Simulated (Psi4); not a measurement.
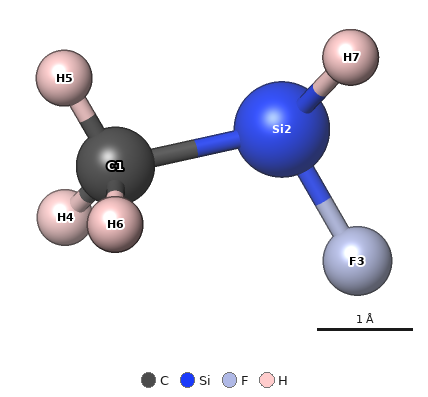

*The structure as given in the input (ball-and-stick view, seen at a tilt; atoms are numbered from 1 in the order of the input).*

## Property calculation, with input and output: CH₄FSi

System: CH₄FSi, multiplicity 2, SMILES C[SiH]F.
Method: SVWN-RPA/heavy-aug-cc-pVDZ, UKS, ddCOSMO solvent ethanol (Psi4 1.11).

The geometry comes from this level: PBE0-D4/def2-TZVP.

## The input (ch4fsi.json)
```
{
 "schema_name": "qcschema_input",
 "schema_version": 1,
 "molecule": {
  "schema_name": "qcschema_molecule",
  "schema_version": 2,
  "symbols": ["C", "Si", "F", "H", "H", "H", "H"],
  "geometry": [-1.23493602, 0.73604833, -0.56313839, 1.73363475, -1.12268629, -0.19672049, 1.21074753, -3.42569552, 1.71889488, -2.73046528, -0.39268509, -1.42504247, -0.88854922, 2.38275567, -1.76065783, -1.89104893, 1.3951848, 1.28425787, 3.80080615, 0.4270781, 0.94240642],
  "molecular_charge": 0,
  "molecular_multiplicity": 2,
  "fix_symmetry": "c1"
 },
 "driver": "energy",
 "model": {
  "method": "svwn",
  "basis": "heavy-aug-cc-pVDZ"
 },
 "keywords": {
  "reference": "uks",
  "ddx": true,
  "ddx_model": "cosmo",
  "ddx_solvent": "ethanol",
  "ddx_radii_set": "uff",
  "scf_properties": ["DIPOLE", "LOWDIN_CHARGES"]
 }
}
```

Run on 1 thread of AMD EPYC (Zen 3), 24 GiB of memory available, shared host.

Launched with:
```bash
psi4 --qcschema ch4fsi.json -n 1 --memory 1600MB
```

## Log
```
Psi4 1.11 release

  PCM or DDX continuum solvation does not make use of molecular symmetry: further calculations in C1 point group.

   => Loading Basis Set <=

    Name: HEAVY-AUG-CC-PVDZ
    Role: ORBITAL
    Keyword: BASIS

         ---------------------------------------------------------
                                   SCF
                              UKS Reference
                        1 Threads,   1525 MiB Core
         ---------------------------------------------------------

  ==> Geometry <==

    Molecular point group: c1
    Full point group: C1

    Geometry (in Bohr), charge = 0, multiplicity = 2:

       Center              X                  Y                   Z               Mass
    ------------   -----------------  -----------------  -----------------  -----------------
         C           -2.107259732284     2.066341850178    -0.871493591728    12.000000000000
         SI           0.861311037716     0.207607230178    -0.505075691728    27.976926534650
         F            0.338423817716    -2.095401999822     1.410539678272    18.998403162730
         H           -3.602788992284     0.937608430178    -1.733397671728     1.007825032230
         H           -1.760872932284     3.713049190178    -2.069013031728     1.007825032230
         H           -2.763372642284     2.725478320178     0.975902668272     1.007825032230
         H            2.928482437716     1.757371620178     0.634051218272     1.007825032230

  Running in c1 symmetry.

  Rotational constants: A =      0.75453  B =      0.22857  C =      0.18675 [cm^-1]
  Rotational constants: A =  22620.26888  B =   6852.29572  C =   5598.55578 [MHz]
  Nuclear repulsion =  106.882452003914793

  Charge       = 0
  Multiplicity = 2
  Electrons    = 33
  Nalpha       = 17
  Nbeta        = 16

  ==> Algorithm <==

  SCF Algorithm Type is DF.
  DIIS enabled.
  MOM disabled.
  Fractional occupation disabled.
  Guess Type is SAD.
  Energy threshold   = 1.00e-06
  Density threshold  = 1.00e-06
  Integral threshold = 1.00e-12

  ==> Primary Basis <==

  Basis Set: HEAVY-AUG-CC-PVDZ
    Blend: HEAVY-AUG-CC-PVDZ
    Number of shells: 41
    Number of basis functions: 93
    Number of Cartesian functions: 99
    Spherical Harmonics?: true
    Max angular momentum: 2

  ==> DFT Potential <==

   => LibXC <=

    Version 7.1.2

   => Composite Functional: SVWN <=

    Slater exchange
    Vosko, Wilk & Nusair (VWN5_RPA)

    Deriv               =              1
    GGA                 =          FALSE
    Meta                =          FALSE

    Exchange Hybrid     =          FALSE
    MP2 Hybrid          =          FALSE

   => Exchange Functionals <=

    1.0000         XC_LDA_X

   => Correlation Functionals <=

    1.0000   XC_LDA_C_VWN_RPA

   => LibXC Density Thresholds  <==

    XC_LDA_C_VWN_RPA:  1.00E-15
    XC_LDA_X:  1.00E-15

   => Molecular Quadrature <=

    Radial Scheme          =       TREUTLER
    Pruning Scheme         =           NONE
    Nuclear Scheme         =       TREUTLER

    Blocking Scheme        =         OCTREE
    BS radius alpha        =              1
    Pruning alpha          =              1
    Radial Points          =             75
    Spherical Points       =            302
    Total Points           =         153257
    Total Blocks           =           1196
    Max Points             =            256
    Max Functions          =             93
    Weights Tolerance      =       1.00E-15

   => Loading Basis Set <=

    Name: (HEAVY-AUG-CC-PVDZ AUX)
    Role: JKFIT
    Keyword: DF_BASIS_SCF

  +----------------------------------------------------------------+
  |                                                                |
  |                        888      888 Y8b    d8Y                 |
  |                        888      888  Y8b  d8Y                  |
  |                        888      888   Y8888Y                   |
  |                    .d88888  .d88888    Y88Y                    |
  |                   d88  888 d88  888    d88b                    |
  |                   888  888 888  888   d8888b                   |
  |                   Y88b 888 Y88b 888  d8Y  Y8b                  |
  |                     Y88888   Y88888 d8Y    Y8b                 |
  |                                                                |
  |                              |
  |                         Version: 0.7.0                         |
  |                                                                |
  +----------------------------------------------------------------+
    enable_fmm              = True
    eta                     = 0.1
    fmm_local_lmax          = 6
    fmm_multipole_lmax      = 9
    incore                  = False
    jacobi_n_diis           = 20
    lmax                    = 9
    logfile                 =
    maxiter                 = 100
    n_lebedev               = 302
    n_proc                  = 1
    shift                   = -1.0
    solvent_kappa           = 0.0
    solvent_epsilon         = 24.852
    solvent_epsilon_optical = 1.847
    tol                     = 1e-08

    DDX numerical integration setup:

    dft_block_scheme     = ATOMIC
    dft_nuclear_scheme   = BECKE
    dft_pruning_scheme   = ROBUST
    dft_radial_points    = 35
    dft_radial_scheme    = BECKE
    dft_spherical_points = 110

    Cavity sphere setup (in Angstrom):

    Charge       X            Y            Z          Radius
    ------   ----------   ----------   ----------   ----------
      6.00    -1.115114     1.093461    -0.461175     2.118050
     14.00     0.455786     0.109861    -0.267275     2.362250
      9.00     0.179086    -1.108839     0.746425     1.850200
      1.00    -1.906514     0.496161    -0.917275     1.587300
      1.00    -0.931814     1.964861    -1.094875     1.587300
      1.00    -1.462314     1.442261     0.516425     1.587300
      1.00     1.549686     0.929961     0.335525     1.587300

    Cavity sphere setup (in Bohr):

    Charge       X            Y            Z          Radius
    ------   ----------   ----------   ----------   ----------
      6.00    -2.107260     2.066342    -0.871494     4.002534
     14.00     0.861311     0.207607    -0.505076     4.464006
      9.00     0.338424    -2.095402     1.410540     3.496371
      1.00    -3.602789     0.937608    -1.733398     2.999562
      1.00    -1.760873     3.713049    -2.069013     2.999562
      1.00    -2.763373     2.725478     0.975903     2.999562
      1.00     2.928482     1.757372     0.634051     2.999562

  ==> Integral Setup <==

  DFHelper Memory: AOs need 0.028 GiB; user supplied 1.024 GiB.
  SCF_SUBTYPE=INCORE selected. In-core MEM_DF algorithm will be used.
  Using in-core AOs.

  ==> MemDFJK: Density-Fitted J/K Matrices <==

    J tasked:                   Yes
    K tasked:                    No
    wK tasked:                   No
    Memory [MiB]:              1048
    Algorithm:                 Core
    Schwarz Cutoff:           1E-12
    Mask sparsity (%):       0.0000
    Fitting Condition:        1E-10

   => Auxiliary Basis Set <=

  Basis Set: (HEAVY-AUG-CC-PVDZ AUX)
    Blend: HEAVY-AUG-CC-PVDZ-JKFIT
    Number of shells: 132
    Number of basis functions: 392
    Number of Cartesian functions: 452
    Spherical Harmonics?: true
    Max angular momentum: 3

  Cached 100.0% of DFT collocation blocks in 0.094 [GiB].

  Minimum eigenvalue in the overlap matrix is 1.0382367466E-03.
  Reciprocal condition number of the overlap matrix is 1.5154032671E-04.
    Using symmetric orthogonalization.

  ==> Pre-Iterations <==

  SCF Guess: Superposition of Atomic Densities via on-the-fly atomic UHF (no occupation information).

   -------------------------
    Irrep   Nso     Nmo
   -------------------------
     A         93      93
   -------------------------
    Total      93      93
   -------------------------

  ==> Iterations <==

                           Total Energy        Delta E     RMS |[F,P]|

   @DF-UKS iter SAD:  -427.85910647443427   -4.27859e+02   0.00000e+00
   @DF-UKS iter   1:  -427.89814112443253   -3.90346e-02   9.95769e-03 DIIS/ADIIS
   @DF-UKS iter   2:  -427.14644198732947    7.51699e-01   1.45617e-02 DIIS/ADIIS
   @DF-UKS iter   3:  -428.31990847608819   -1.17347e+00   1.45472e-03 DIIS/ADIIS
   @DF-UKS iter   4:  -428.32129856405999   -1.39009e-03   1.58271e-03 DIIS/ADIIS
   @DF-UKS iter   5:  -428.32924079913727   -7.94224e-03   2.45858e-04 DIIS/ADIIS
   @DF-UKS iter   6:  -428.32955459492234   -3.13796e-04   4.33990e-05 DIIS
   @DF-UKS iter   7:  -428.32956622658247   -1.16317e-05   1.20179e-05 DIIS
   @DF-UKS iter   8:  -428.32956731656191   -1.08998e-06   2.73058e-06 DIIS
   @DF-UKS iter   9:  -428.32956739514719   -7.85853e-08   7.45671e-07 DIIS
  Energy and wave function converged.

  ==> Post-Iterations <==

   Electrons on quadrature grid:
      Nalpha   =   17.0000311243 ; deviation = 3.112e-05
      Nbeta    =   16.0000240003 ; deviation = 2.400e-05
      Ntotal   =   33.0000551247 ; deviation = 5.512e-05

   @Spin Contamination Metric:   8.309900567E-04
   @S^2 Expected:                7.500000000E-01
   @S^2 Observed:                7.508309901E-01
   @S   Expected:                5.000000000E-01
   @S   Observed:                5.000000000E-01

    Orbital Energies [Eh]
    ---------------------

    Alpha Occupied:

       1A    -65.192113     2A    -24.127037     3A     -9.795035
       4A     -5.083619     5A     -3.527841     6A     -3.525857
       7A     -3.522258     8A     -1.105081     9A     -0.659528
      10A     -0.511367    11A     -0.425246    12A     -0.415572
      13A     -0.403178    14A     -0.384485    15A     -0.376170
      16A     -0.310999    17A     -0.194384

    Alpha Virtual:

      18A     -0.091950    19A     -0.035820    20A     -0.014909
      21A      0.004803    22A      0.027197    23A      0.030519
      24A      0.037500    25A      0.052479    26A      0.067968
      27A      0.079618    28A      0.090470    29A      0.109620
      30A      0.133049    31A      0.140293    32A      0.177696
      33A      0.184982    34A      0.212115    35A      0.217917
      36A      0.237789    37A      0.252125    38A      0.268288
      39A      0.280917    40A      0.295848    41A      0.307570
      42A      0.319921    43A      0.325341    44A      0.354419
      45A      0.377053    46A      0.401433    47A      0.456072
      48A      0.483401    49A      0.504747    50A      0.545669
      51A      0.556029    52A      0.582808    53A      0.638683
      54A      0.655571    55A      0.692767    56A      0.738272
      57A      0.792389    58A      0.850015    59A      0.946045
      60A      0.979837    61A      1.052953    62A      1.087796
      63A      1.134534    64A      1.181563    65A      1.222768
      66A      1.239917    67A      1.266325    68A      1.278952
      69A      1.294080    70A      1.322140    71A      1.333196
      72A      1.439828    73A      1.464334    74A      1.540436
      75A      1.622393    76A      1.656027    77A      1.674450
      78A      1.706199    79A      1.747705    80A      1.802203
      81A      1.880009    82A      1.960094    83A      2.133390
      84A      2.156364    85A      2.391760    86A      2.408902
      87A      2.418823    88A      2.606575    89A      4.310218
      90A      4.331471    91A      4.405358    92A      4.452193
      93A      4.500020

    Beta Occupied:

       1A    -65.189383     2A    -24.124953     3A     -9.793995
       4A     -5.080115     5A     -3.524664     6A     -3.519721
       7A     -3.519165     8A     -1.101410     9A     -0.656010
      10A     -0.503396    11A     -0.419756    12A     -0.409809
      13A     -0.395628    14A     -0.380993    15A     -0.373114
      16A     -0.303983

    Beta Virtual:

      17A     -0.146047    18A     -0.088431    19A     -0.025634
      20A     -0.006503    21A      0.011710    22A      0.033632
      23A      0.039294    24A      0.043020    25A      0.058709
      26A      0.073979    27A      0.086797    28A      0.097238
      29A      0.114667    30A      0.138381    31A      0.150197
      32A      0.183610    33A      0.194493    34A      0.220595
      35A      0.224153    36A      0.243833    37A      0.261017
      38A      0.274085    39A      0.283853    40A      0.301523
      41A      0.312247    42A      0.329044    43A      0.337720
      44A      0.364881    45A      0.390148    46A      0.410290
      47A      0.466587    48A      0.493235    49A      0.520067
      50A      0.558219    51A      0.570890    52A      0.598668
      53A      0.651523    54A      0.666054    55A      0.695219
      56A      0.748989    57A      0.795853    58A      0.860404
      59A      0.949033    60A      0.986660    61A      1.058204
      62A      1.090347    63A      1.138705    64A      1.187771
      65A      1.226272    66A      1.242589    67A      1.269758
      68A      1.282231    69A      1.298223    70A      1.325978
      71A      1.335473    72A      1.447904    73A      1.471219
      74A      1.547266    75A      1.626200    76A      1.659268
      77A      1.679879    78A      1.711728    79A      1.753006
      80A      1.806817    81A      1.883949    82A      1.967833
      83A      2.136256    84A      2.159314    85A      2.394998
      86A      2.411565    87A      2.420221    88A      2.614314
      89A      4.314098    90A      4.335847    91A      4.410544
      92A      4.454145    93A      4.503275

    Final Occupation by Irrep:
              A
    DOCC [    16 ]
    SOCC [     1 ]
    NA   [    17 ]
    NB   [    16 ]

  @DF-UKS Final Energy:  -428.32956739514719

   => Energetics <=

    Nuclear Repulsion Energy =            106.8824520039147927
    One-Electron Energy =                -806.3490418890393130
    Two-Electron Energy =                 307.8515803027420930
    DFT Exchange-Correlation Energy =     -36.7116661544406639
    Empirical Dispersion Energy =           0.0000000000000000
    VV10 Nonlocal Energy =                  0.0000000000000000
    DD Solvation Energy =                 -0.0028916583240661
    Total Energy =                       -428.3295673951471940

  UHF NO Occupations:
  HONO-2 :   15  A 1.9998731
  HONO-1 :   16  A 1.9997967
  HONO-0 :   17  A 1.0000000
  LUNO+0 :   18  A 0.0002033
  LUNO+1 :   19  A 0.0001269
  LUNO+2 :   20  A 0.0000639
  LUNO+3 :   21  A 0.0000084

Computation Completed

Properties will be evaluated at   0.000000,   0.000000,   0.000000 [a0]

Properties computed using the SCF density matrix

 Multipole Moments:

 ------------------------------------------------------------------------------------
     Multipole            Electronic (a.u.)      Nuclear  (a.u.)        Total (a.u.)
 ------------------------------------------------------------------------------------

 L = 1.  Multiply by 2.5417464519 to convert [e a0] to [Debye]
 Dipole X            :          2.4122935           -2.7379416           -0.3256481
 Dipole Y            :         -4.8280460            5.5794419            0.7513959
 Dipole Z            :          1.4891291           -1.7976209           -0.3084919
 Magnitude           :                                                    0.8751056

 ------------------------------------------------------------------------------------
  Lowdin Charges: (a.u.)
   Center  Symbol    Alpha    Beta     Spin     Total
       1     C     3.34567  3.22551  0.12016 -0.57118
       2    SI     7.17052  6.43579  0.73474  0.39369
       3     F     4.72133  4.63663  0.08470 -0.35796
       4     H     0.42680  0.42435  0.00245  0.14885
       5     H     0.42455  0.42429  0.00027  0.15116
       6     H     0.43012  0.41527  0.01485  0.15461
       7     H     0.48100  0.43817  0.04284  0.08083

  Total alpha = 17.00000, Total beta = 16.00000, Total charge =  0.00000

	total time  =         19 seconds =       0.32 minutes

    Psi4 run time: 0:00:18.71
```

## File result.json
```
{
 "driver": "energy",
 "model": {
  "method": "svwn",
  "basis": "heavy-aug-cc-pVDZ"
 },
 "success": true,
 "return_result": -428.3295673951472,
 "properties": {
  "calcinfo_nbasis": 93,
  "calcinfo_nmo": 93,
  "calcinfo_nalpha": 17,
  "calcinfo_nbeta": 16,
  "calcinfo_natom": 7,
  "nuclear_repulsion_energy": 106.88245200391479,
  "return_energy": -428.3295673951472,
  "scf_one_electron_energy": -806.3490418890393,
  "scf_two_electron_energy": 307.8515803027421,
  "scf_xc_energy": -36.711666154440664,
  "scf_dipole_moment": [-0.3256481276247669, 0.7513959096613227, -0.30849187089083485],
  "scf_total_energy": -428.3295673951472,
  "scf_iterations": 9
 }
}
```

## Results in brief

- outcome: converged
- total energy: −428.329567 hartree
- solvation energy: −0.002892 hartree
- basis functions: 93
- ⟨S²⟩: 0.751
- dipole moment: 2.22 D
- wall time: 20 s
- peak memory: 0.37 GiB
